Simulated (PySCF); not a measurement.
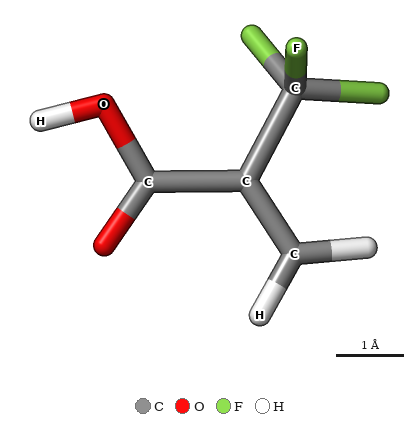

Fig. 1: The structure (stick view, seen on its broad side). Bond lengths as drawn: C–C 1.32 to 1.58 Å, C–F 1.34 to 1.36 Å, C–H 1.06 to 1.11 Å, C–O 1.16 to 1.35 Å and H–O 0.99 Å.

NMR shielding calculation of C$_{4}$H$_{3}$F$_{3}$O$_{2}$

The run: NMR shielding calculation of C$_{4}$H$_{3}$F$_{3}$O$_{2}$. Method and program: GIAO KT2/pcSseg-1 NMR shielding, non-relativistic, gas phase (PySCF 2.14.0).

The geometry comes from this level: GFN2-xTB, MD frame at 5850 fs, 300 K. Figures and captions count atoms from 1; the log counts them from 0 in places.

## Input
```
{"job": {"kind": "nmr", "xc": "KT2", "basis": "pcSseg-1", "pop": false}, "charge": 0, "multiplicity": 1}
C      0.538860     1.904798    -1.655674
C      0.413840     0.593378    -1.688274
C      1.226257    -0.262969    -2.590395
O      1.968124     0.132857    -3.396258
O      1.156607    -1.605891    -2.467336
C     -0.638056    -0.102452    -0.738152
F     -1.300242    -1.048594    -1.428996
F     -1.620283     0.729780    -0.308838
F     -0.031907    -0.685163     0.304500
H      1.292276     2.342453    -2.262079
H     -0.173238     2.472857    -1.025006
H      1.763465    -1.963892    -3.158641
```

The first line tells a small driver script what to run in PySCF; the rest is the geometry in Å.

Command:
```bash
OMP_NUM_THREADS=1 python <driver script> task.json out
```

## The program's output
```
coarse grid: 11640 points
cycle   1  E = -612.2808396233  dE =  1.686e+00  |g| = 1.506e+00  |ddm| = 3.302e+00
cycle   2  E = -610.7153924022  dE =  1.565e+00  |g| = 3.245e+00  |ddm| = 4.588e+00
cycle   3  E = -612.5690766087  dE = -1.854e+00  |g| = 6.687e-01  |ddm| = 4.045e+00
cycle   4  E = -612.6496898532  dE = -8.061e-02  |g| = 2.695e-01  |ddm| = 7.030e-01
cycle   5  E = -612.6611020352  dE = -1.141e-02  |g| = 9.147e-02  |ddm| = 2.217e-01
cycle   6  E = -612.6629975364  dE = -1.896e-03  |g| = 2.133e-02  |ddm| = 9.087e-02
cycle   7  E = -612.6630824534  dE = -8.492e-05  |g| = 9.108e-03  |ddm| = 2.156e-02
cycle   8  E = -612.6630984904  dE = -1.604e-05  |g| = 3.764e-03  |ddm| = 8.508e-03
cycle   9  E = -612.6631020840  dE = -3.594e-06  |g| = 1.105e-03  |ddm| = 4.457e-03
final grid: 118176 points
cycle  10  E = -612.8747715609  dE = -2.378e-04  |g| = 4.214e-02  |ddm| = 6.792e-02
cycle  11  E = -612.8741870739  dE =  5.845e-04  |g| = 7.422e-02  |ddm| = 7.139e-02
cycle  12  E = -612.8750325700  dE = -8.455e-04  |g| = 6.694e-03  |ddm| = 4.825e-02
cycle  13  E = -612.8750404394  dE = -7.869e-06  |g| = 2.204e-03  |ddm| = 7.274e-03
cycle  14  E = -612.8750413546  dE = -9.152e-07  |g| = 4.705e-04  |ddm| = 1.716e-03
cycle  15  E = -612.8750413958  dE = -4.119e-08  |g| = 1.399e-04  |ddm| = 4.806e-04
cycle  16  E = -612.8750413991  dE = -3.288e-09  |g| = 5.233e-05  |ddm| = 1.254e-04
cycle  17  E = -612.8750413996  dE = -5.525e-10  |g| = 1.618e-05  |ddm| = 5.347e-05
```

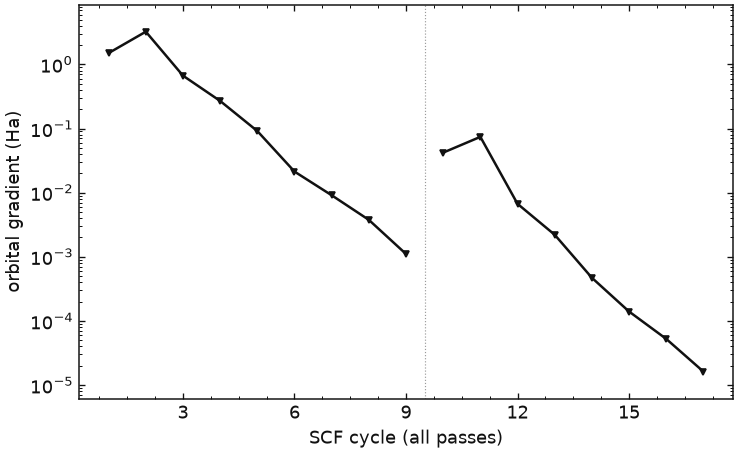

Fig. 2: Convergence of the self-consistent field: orbital gradient against the SCF cycle. The dotted line marks the change from a coarse to the final integration grid. The first 9 cycles use a coarse grid, the final grid takes over at cycle 10, and the field converges after 17 cycles in all.

```
converged SCF energy = -612.8750413996

GIAO shielding tensors (ppm)
atom      isotropic    diamagn.    paramagn.     s11        s22        s33       span
  0 C       56.436     249.578    -193.142    -56.453     53.537    172.225    228.679
  1 C       51.774     263.688    -211.914    -44.820     76.427    123.715    168.536
  2 C       33.927     236.347    -202.420    -52.920     74.654     80.046    132.966
  3 O      -55.957     397.742    -453.699   -227.866   -190.590    250.586    478.452
  4 O       95.245     391.219    -295.974    -30.174     80.655    235.254    265.428
  5 C       50.620     237.950    -187.330     40.701     50.216     60.943     20.243
  6 F      228.056     473.122    -245.067    149.137    222.146    312.884    163.747
  7 F      239.049     476.091    -237.042    156.514    218.513    342.120    185.607
  8 F      224.043     479.153    -255.110    148.706    216.404    307.019    158.313
  9 H       24.837      28.724      -3.887     21.658     24.119     28.734      7.075
 10 H       24.543      29.401      -4.858     21.318     23.077     29.235      7.917
 11 H       24.917      28.728      -3.811     20.840     22.937     30.976     10.136
```

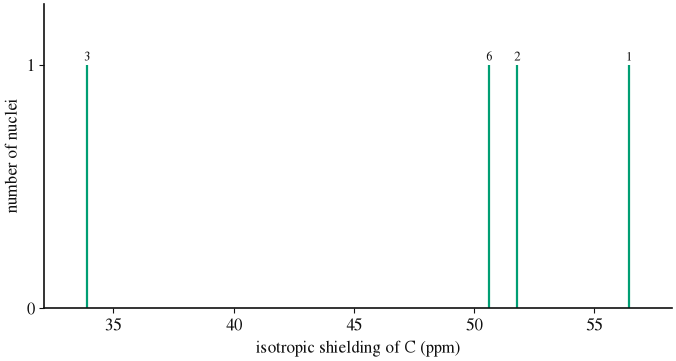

Fig. 3: Isotropic shieldings of the carbon nuclei in this fixed geometry, labelled by atom number; shielding grows to the right, so chemical shift grows to the left. The least shielded is C3 (33.9 ppm), the most shielded C1 (56.4 ppm).

## Results in brief

| quantity | value |
| --- | --- |
| outcome | converged |
| total energy | −612.875041 hartree |
| HOMO | −7.09 eV |
| LUMO | −3.01 eV |
| dipole moment | 1.22 D |
| isotropic shielding, C | 33.9 to 56.4 ppm |
| isotropic shielding, O | −56.0 to 95.2 ppm |
| isotropic shielding, F | 224.0 to 239.0 ppm |
| isotropic shielding, H | 24.5 to 24.9 ppm |
| hardware | 1 CPU thread, shared host |
| wall time | 29 s |
| peak memory | 0.61 GiB |

Hardware: one thread of Intel Xeon at 2.8 GHz. The machine was shared with other jobs.
